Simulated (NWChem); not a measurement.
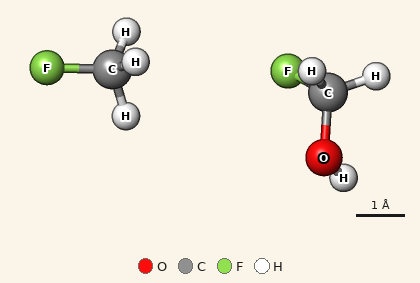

*The structure as given in the input (ball-and-stick view, seen at a tilt).*

Bond lengths as drawn: C–F 1.38 Å, C–H 1.09 to 1.10 Å, C–O 1.37 Å and H–O 0.96 Å.

## Single-point calculation, with input and output: C2H6F2O

System: C2H6F2O.
Method: TPSS/6-31+G*, RKS, dispersion D2 (NWChem 7.3.0).

## The input
```
echo
start c2h6f2o
title "C2H6F2O"
memory stack 880 mb heap 220 mb global 1100 mb
geometry units angstrom noautosym nocenter noautoz
 O       -0.801050      -0.686530      -0.239730
 C        0.243150       0.059670       0.238470
 F       -0.101150       1.393870       0.331470
 H       -0.935750      -0.484430      -1.170330
 H        1.129750       0.015570      -0.404830
 H        0.465050      -0.298130       1.244970
 C       -2.792570       4.721640       1.151300
 F       -3.648590       5.174890       2.129120
 H       -2.099930       5.522700       0.883620
 H       -3.374920       4.426630       0.275420
 H       -2.236510       3.862620       1.533560
end
basis spherical bse
 * library 6-31+G*
end
dft
 xc xtpss03 ctpss03
 disp vdw 2
 grid fine
 convergence energy 1e-08
 maxiter 100
 mulliken
 print low
end
task dft energy
```

Machine: 1 thread of AMD EPYC (Zen 5), 16 GiB of memory available, shared host.

Command:
```bash
nwchem c2h6f2o.nw > c2h6f2o.out
```

## Log
```
============================== echo of input deck ==============================
echo
start c2h6f2o
title "C2H6F2O"
memory stack 880 mb heap 220 mb global 1100 mb
geometry units angstrom noautosym nocenter noautoz
 O       -0.801050      -0.686530      -0.239730
 C        0.243150       0.059670       0.238470
 F       -0.101150       1.393870       0.331470
 H       -0.935750      -0.484430      -1.170330
 H        1.129750       0.015570      -0.404830
 H        0.465050      -0.298130       1.244970
 C       -2.792570       4.721640       1.151300
 F       -3.648590       5.174890       2.129120
 H       -2.099930       5.522700       0.883620
 H       -3.374920       4.426630       0.275420
 H       -2.236510       3.862620       1.533560
end
basis spherical bse
 * library 6-31+G*
end
dft
 xc xtpss03 ctpss03
 disp vdw 2
 grid fine
 convergence energy 1e-08
 maxiter 100
 mulliken
 print low
end
task dft energy
================================================================================

             Northwest Computational Chemistry Package (NWChem) 7.3.0
             --------------------------------------------------------

           Job information
           ---------------

    nwchem branch   = 7.3.0
    use scalapack   = T
    input           = c2h6f2o.nw
    prefix          = c2h6f2o.
    data base       = ./c2h6f2o.db
    status          = startup
    nproc           =        1

           Memory information
           ------------------

    heap     =     28835834 doubles =      220.0 Mbytes
    stack    =    115343359 doubles =      880.0 Mbytes
    global   =    144179200 doubles =     1100.0 Mbytes (distinct from heap & stack)
    total    =    288358393 doubles =     2200.0 Mbytes
    verify   = yes
    hardfail = no

           Directory information
           ---------------------

  0 permanent = .
  0 scratch   = .

                                NWChem Input Module
                                -------------------

                                      C2H6F2O
                                      -------

 Scaling coordinates for geometry "geometry" by  1.889725989
 (inverse scale =  0.529177249)

                             Geometry "geometry" -> ""
                             -------------------------

 Output coordinates in angstroms (scale by  1.889725989 to convert to a.u.)

  No.       Tag          Charge          X              Y              Z
 ---- ---------------- ---------- -------------- -------------- --------------
    1 O                    8.0000    -0.80105000    -0.68653000    -0.23973000
    2 C                    6.0000     0.24315000     0.05967000     0.23847000
    3 F                    9.0000    -0.10115000     1.39387000     0.33147000
    4 H                    1.0000    -0.93575000    -0.48443000    -1.17033000
    5 H                    1.0000     1.12975000     0.01557000    -0.40483000
    6 H                    1.0000     0.46505000    -0.29813000     1.24497000
    7 C                    6.0000    -2.79257000     4.72164000     1.15130000
    8 F                    9.0000    -3.64859000     5.17489000     2.12912000
    9 H                    1.0000    -2.09993000     5.52270000     0.88362000
   10 H                    1.0000    -3.37492000     4.42663000     0.27542000
   11 H                    1.0000    -2.23651000     3.86262000     1.53356000

      Atomic Mass
      -----------

      O                 15.994910
      C                 12.000000
      F                 18.998400
      H                  1.007825

 Effective nuclear repulsion energy (a.u.)     160.5134227101

            Nuclear Dipole moment (a.u.)
            ----------------------------
        X                 Y               Z
 ---------------- ---------------- ----------------
  -118.1171150463   180.2031742299    58.4463902378

            XYZ format geometry
            -------------------
    11
 geometry
 O                    -0.80105000    -0.68653000    -0.23973000
 C                     0.24315000     0.05967000     0.23847000
 F                    -0.10115000     1.39387000     0.33147000
 H                    -0.93575000    -0.48443000    -1.17033000
 H                     1.12975000     0.01557000    -0.40483000
 H                     0.46505000    -0.29813000     1.24497000
 C                    -2.79257000     4.72164000     1.15130000
 F                    -3.64859000     5.17489000     2.12912000
 H                    -2.09993000     5.52270000     0.88362000
 H                    -3.37492000     4.42663000     0.27542000
 H                    -2.23651000     3.86262000     1.53356000

 ==============================================================================
                                internuclear distances
 ------------------------------------------------------------------------------
       center one      |      center two      | atomic units |  angstroms
 ------------------------------------------------------------------------------
    2 C                |   1 O                |     2.58820  |     1.36961
    3 F                |   2 C                |     2.60979  |     1.38104
    4 H                |   1 O                |     1.81749  |     0.96177
    5 H                |   2 C                |     2.07168  |     1.09628
    6 H                |   2 C                |     2.06171  |     1.09101
    8 F                |   7 C                |     2.60092  |     1.37635
    9 H                |   7 C                |     2.06413  |     1.09229
   10 H                |   7 C                |     2.06433  |     1.09240
   11 H                |   7 C                |     2.06425  |     1.09236
 ------------------------------------------------------------------------------
                         number of included internuclear distances:          9
 ==============================================================================

 ==============================================================================
                                 internuclear angles
 ------------------------------------------------------------------------------
        center 1       |       center 2       |       center 3       |  degrees
 ------------------------------------------------------------------------------
    2 C                |   1 O                |   4 H                |   109.28
    1 O                |   2 C                |   3 F                |   111.09
    1 O                |   2 C                |   5 H                |   112.94
    1 O                |   2 C                |   6 H                |   107.37
    3 F                |   2 C                |   5 H                |   106.26
    3 F                |   2 C                |   6 H                |   107.78
    5 H                |   2 C                |   6 H                |   111.33
    8 F                |   7 C                |   9 H                |   109.09
    8 F                |   7 C                |  10 H                |   109.09
    8 F                |   7 C                |  11 H                |   109.08
    9 H                |   7 C                |  10 H                |   109.85
    9 H                |   7 C                |  11 H                |   109.86
   10 H                |   7 C                |  11 H                |   109.85
 ------------------------------------------------------------------------------
                            number of included internuclear angles:         13
 ==============================================================================

 Summary of "ao basis" -> "" (spherical)
 ------------------------------------------------------------------------------
       Tag                 Description            Shells   Functions and Types
 ---------------- ------------------------------  ------  ---------------------
 *                          6-31+G*                   on all atoms

                                 NWChem DFT Module
                                 -----------------

                                      C2H6F2O

                      Basis "ao basis" -> "ao basis" (spherical)
                      -----
  [basis functions not shown]

 Summary of "ao basis" -> "ao basis" (spherical)
 ------------------------------------------------------------------------------
       Tag                 Description            Shells   Functions and Types
 ---------------- ------------------------------  ------  ---------------------
 O                          6-31+G*                  8       18   4s3p1d
 C                          6-31+G*                  8       18   4s3p1d
 F                          6-31+G*                  8       18   4s3p1d
 H                          6-31+G*                  2        2   2s

  Caching 1-el integrals
   Time after variat. SCF:      0.2

     ---------------------------------------------
      Total Density - Mulliken Population Analysis
     ---------------------------------------------

    Atom       Charge   Shell Charges
 -----------   ------   -------------------------------------------------------
    1 O    8     8.83   2.00  0.93  3.07  0.92  1.87 -0.05  0.07  0.02
    2 C    6     5.66   2.00  0.67  1.56  0.55  0.67  0.06  0.07  0.09
    3 F    9     9.46   2.00  0.95  3.43  1.01  2.04 -0.05  0.07  0.01
    4 H    1     0.42   0.37  0.05
    5 H    1     0.82   0.49  0.32
    6 H    1     0.82   0.50  0.32
    7 C    6     6.23   2.00  0.70  1.77  0.66  0.95  0.04  0.07  0.06
    8 F    9     9.43   2.00  0.95  3.42  1.00  2.02 -0.04  0.06  0.01
    9 H    1     0.78   0.48  0.30
   10 H    1     0.78   0.48  0.30
   11 H    1     0.78   0.48  0.30
   Time prior to 1st pass:      0.2

           Memory utilization after 1st SCF pass:
           Heap Space remaining (MW):        0.00                1292
          Stack Space remaining (MW):      115.34           115342524

   convergence    iter        energy       DeltaE   RMS-Dens  Diis-err    time
 ---------------- ----- ----------------- --------- --------- ---------  ------
 d= 0,ls=0.0,diis     1   -354.6291842459 -5.15D+02  1.50D-02  1.07D+00     1.4
 d= 0,ls=0.0,diis     2   -354.4872781242  1.42D-01  8.22D-03  3.01D+00     2.4
 d= 0,ls=0.0,diis     3   -354.7553991091 -2.68D-01  1.14D-03  3.04D-02     3.4
 d= 0,ls=0.0,diis     4   -354.7568691206 -1.47D-03  6.28D-04  1.03D-02     4.4
 d= 0,ls=0.0,diis     5   -354.7578104731 -9.41D-04  1.73D-04  8.65D-04     5.5
  Resetting Diis
 d= 0,ls=0.0,diis     6   -354.7578833349 -7.29D-05  5.72D-05  9.51D-05     6.6
 d= 0,ls=0.0,diis     7   -354.7578932011 -9.87D-06  1.88D-05  1.86D-06     7.8
 d= 0,ls=0.0,diis     8   -354.7578928689  3.32D-07  1.15D-05  5.91D-06     8.9
 d= 0,ls=0.0,diis     9   -354.7578933728 -5.04D-07  1.99D-06  7.90D-08    10.0
 d= 0,ls=0.0,diis    10   -354.7578933806 -7.74D-09  2.91D-07  2.31D-09    11.1

         Total DFT energy =     -354.757893380558
      One electron energy =     -807.001630856688
           Coulomb energy =      334.358955589678
    Exchange-Corr. energy =      -42.625603908356
 Nuclear repulsion energy =      160.513422710095

    Dispersion correction =       -0.003036915287

 Numeric. integr. density =       43.999999726606

     Total iterative time =     10.9s

     ---------------------------------------------
      Total Density - Mulliken Population Analysis
     ---------------------------------------------

    Atom       Charge   Shell Charges
 -----------   ------   -------------------------------------------------------
    1 O    8     8.58   2.00  0.91  2.93  0.97  1.66 -0.03  0.11  0.03
    2 C    6     5.96   2.00  0.68  1.96  0.52  0.57  0.07  0.05  0.11
    3 F    9     9.29   2.00  0.94  3.30  1.03  1.88 -0.03  0.14  0.01
    4 H    1     0.54   0.49  0.05
    5 H    1     0.83   0.55  0.28
    6 H    1     0.81   0.55  0.26
    7 C    6     6.29   2.00  0.68  2.02  0.65  0.79  0.04  0.05  0.07
    8 F    9     9.29   2.00  0.94  3.30  1.03  1.88 -0.02  0.14  0.01
    9 H    1     0.81   0.54  0.27
   10 H    1     0.81   0.54  0.27
   11 H    1     0.80   0.54  0.26

     -------------------------------------------
      Total Density - Lowdin Population Analysis
     -------------------------------------------

    Atom       Charge   Shell Charges
 -----------   ------   -------------------------------------------------------
    1 O    8     8.51   1.99  0.85  2.76  0.62  1.76  0.13  0.34  0.05
    2 C    6     5.92   1.99  0.50  1.75  0.32  0.96  0.08  0.10  0.23
    3 F    9     9.34   1.99  0.92  3.15  0.74  1.95  0.16  0.40  0.03
    4 H    1     0.61   0.44  0.17
    5 H    1     0.82   0.51  0.31
    6 H    1     0.80   0.51  0.29
    7 C    6     6.17   1.99  0.53  1.81  0.39  1.11  0.08  0.12  0.14
    8 F    9     9.37   1.99  0.91  3.15  0.74  1.96  0.16  0.41  0.03
    9 H    1     0.82   0.50  0.32
   10 H    1     0.82   0.50  0.32
   11 H    1     0.82   0.50  0.31

 Task  times  cpu:       11.1s     wall:       11.1s
 Total times  cpu:       11.2s     wall:       11.2s
```

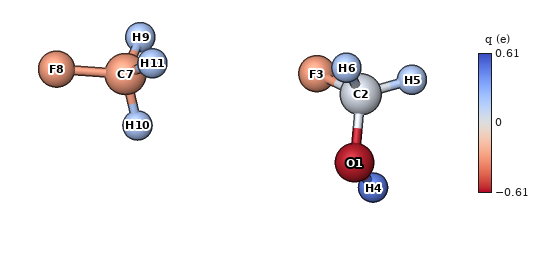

*Mulliken charges, as the colour of each atom (ball-and-stick view, seen at a tilt; atoms are numbered from 1 in the order of the input).*

By element: O −0.58, C −0.29 to +0.04, F −0.29 and H +0.17 to +0.46 e.

## Key numbers

```csv
quantity,value
outcome,converged
total energy,−354.757893 hartree
dispersion energy,−0.003037 hartree
wall time,12 s
peak memory,0.12 GiB
```
